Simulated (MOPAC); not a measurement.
# PM6 (COSMO ε = 999) run of CH6Si (SiMeH3)

Aim: the vertical ionisation energy of CH6Si (SiMeH3) at PM6 (COSMO ε = 999), from 2 runs. 

The calculation is run with MOPAC 23.2.5.

3 further runs of the same task are left out: 1 that didn't finish, 2 set aside as unsound or not needed.

### Step 1. The molecule

CH6Si: 8 atoms, total charge 0, spin state singlet. SMILES: `[H][Si]([H])([H])C`. The shape is that of a GFN2-xTB optimisation.

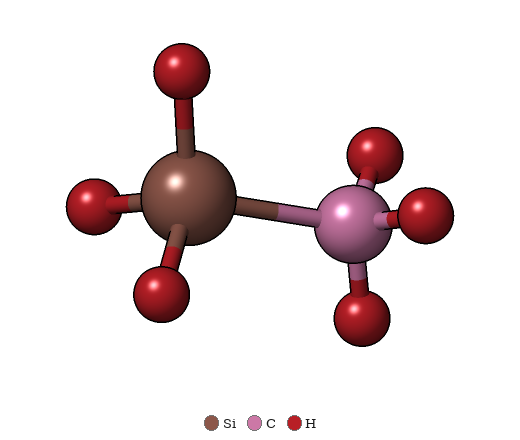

Viewed from a chosen angle; silicon brown, carbon pink, hydrogen red.

### Step 2. The energy at PM6 (COSMO ε = 999)

mol.xyz

```xyz
8

Si    -0.001940     0.003040    -0.911630
C      0.002260    -0.003450     0.983790
H     -1.007880     0.045000     1.380680
H      0.551160     0.846440     1.380230
H      0.466040    -0.905320     1.373720
H      1.377200    -0.025270    -1.405730
H     -0.667430     1.214970    -1.396360
H     -0.719410    -1.175410    -1.404700
```

mopac_ase.py

```python
from ase.calculators.mopac import MOPAC
from ase.io import read

molecule = read("mol.xyz")
pm = MOPAC(label="job", method="PM6", task="1SCF GRADIENTS PL BONDS EPS=999 AUX(PRECISION=9) THREADS=1", relscf=0.01)
molecule.calc = pm
e = molecule.get_potential_energy()
print(f"heat of formation: {e:.6f} eV")
print("forces (eV/A):")
for sym, f in zip(molecule.get_chemical_symbols(), molecule.get_forces()):
    print(f"{sym:2s} {f[0]:10.5f} {f[1]:10.5f} {f[2]:10.5f}")
print("dipole (e A):", molecule.get_dipole_moment().round(4))
homo, lumo = pm.get_homo_lumo_levels()
print(f"HOMO {homo:.3f} eV, LUMO {lumo:.3f} eV, gap {lumo - homo:.3f} eV")
```

Launch:

```bash
$ export ASE_MOPAC_COMMAND="mopac PREFIX.mop > /dev/null 2>&1"
$ python mopac_ase.py
```

The program printed:

```text
heat of formation: -0.470439 eV
forces (eV/A):
Si    0.00124   -0.00497    1.05673
C     0.00238    0.01197   -1.21971
H    -0.32750    0.01127    0.18060
H     0.17634    0.26920    0.17849
H     0.14897   -0.28893    0.17851
H     0.21443   -0.00505   -0.12465
H    -0.10338    0.19095   -0.12461
H    -0.11247   -0.18445   -0.12536
dipole (e A): [ 0.     -0.0006  0.0829]
HOMO -11.018 eV, LUMO 0.528 eV, gap 11.546 eV
```

The calculator wrote job.mop:

```
PM6 1SCF GRADIENTS PL BONDS EPS=999 AUX(PRECISION=9) THREADS=1 DISP RELSCF=0.01 
Title: ASE calculation

 Si -0.00194 1 0.00304 1 -0.91163 1
 C  0.00226 1 -0.00345 1 0.98379 1
 H  -1.00788 1 0.045 1 1.38068 1
 H  0.55116 1 0.84644 1 1.38023 1
 H  0.46604 1 -0.90532 1 1.37372 1
 H  1.3772 1 -0.02527 1 -1.40573 1
 H  -0.66743 1 1.21497 1 -1.39636 1
 H  -0.71941 1 -1.17541 1 -1.4047 1
```

It took 0.48 s on 1 thread of AMD EPYC 9R14 (Zen 4), shared host.

### Step 3. The doublet cation at the same level

mol.xyz is that of step 2.

run.py

```python
from ase.calculators.mopac import MOPAC
from ase.io import read

mol = read("mol.xyz")
calc = MOPAC(label="job", method="PM6", task="1SCF GRADIENTS OPEN(1,1) RHF PL BONDS EPS=999 AUX(PRECISION=6) THREADS=1 DOUBLET", charge=1, relscf=0.01)
mol.calc = calc
energy = mol.get_potential_energy()
print("energy / eV: %.6f" % energy)
print("forces (eV/A):")
for sym, f in zip(mol.get_chemical_symbols(), mol.get_forces()):
    print(f"{sym:2s} {f[0]:10.5f} {f[1]:10.5f} {f[2]:10.5f}")
print("dipole (e A):", mol.get_dipole_moment().round(4))
```

Launch:

```bash
$ export ASE_MOPAC_COMMAND="mopac PREFIX.mop > /dev/null 2>&1"
$ python run.py
```

The program printed:

```text
energy / eV: 7.887349
forces (eV/A):
Si   -1.30969   -2.05018   -3.71511
C     0.78493    1.23038    3.26559
H    -1.64089    0.16970   -0.82009
H     0.60629    0.95005   -0.04333
H     0.82877   -1.42733   -0.85348
H     0.66974    0.03416    0.82533
H    -0.25403    0.59067    0.82728
H     0.31487    0.50253    0.51383
dipole (e A): [ 0.0073  0.01   -0.0876]
```

The calculator wrote job.mop:

```
PM6 1SCF GRADIENTS OPEN(1,1) RHF PL BONDS EPS=999 AUX(PRECISION=6) THREADS=1 DOUBLET DISP RELSCF=0.01 CHARGE=1 
Title: ASE calculation

 Si -0.00194 1 0.00304 1 -0.91163 1
 C  0.00226 1 -0.00345 1 0.98379 1
 H  -1.00788 1 0.045 1 1.38068 1
 H  0.55116 1 0.84644 1 1.38023 1
 H  0.46604 1 -0.90532 1 1.37372 1
 H  1.3772 1 -0.02527 1 -1.40573 1
 H  -0.66743 1 1.21497 1 -1.39636 1
 H  -0.71941 1 -1.17541 1 -1.4047 1
```

It took 0.9 s on 1 thread of AMD EPYC 9R14 (Zen 4), shared host.

### Step 4. Summary of results

At PM6 (COSMO ε = 999):

| quantity | value |
| --- | --- |
| singlet CH6Si: total energy | -10.18871 Eh |
| singlet CH6Si: dipole moment | 0.40 D |
| singlet CH6Si: HOMO energy | -11.02 eV |
| singlet CH6Si: LUMO energy | 0.53 eV |
| singlet CH6Si: HOMO–LUMO gap | 11.55 eV |
| singlet CH6Si: heat of formation at this unrelaxed shape | -10.8 kcal/mol |
| singlet CH6Si: largest force on an atom | 1.220 eV/Å |
| doublet cation: total energy | -9.88157 Eh |
| doublet cation: heat of formation at this unrelaxed shape | 181.9 kcal/mol |
| doublet cation: largest force on an atom | 4.441 eV/Å |
| vertical ionisation energy (to the doublet cation) | 8.358 eV |

Removing an electron at fixed nuclei costs 8.36 eV (193 kcal/mol). The largest force (singlet CH6Si) is 1.22 eV/Å: the shape isn't a stationary point for this species at this level. The continuum is in equilibrium with both charges, so this lies below a true vertical value in solution, where the slow polarisation stays frozen.
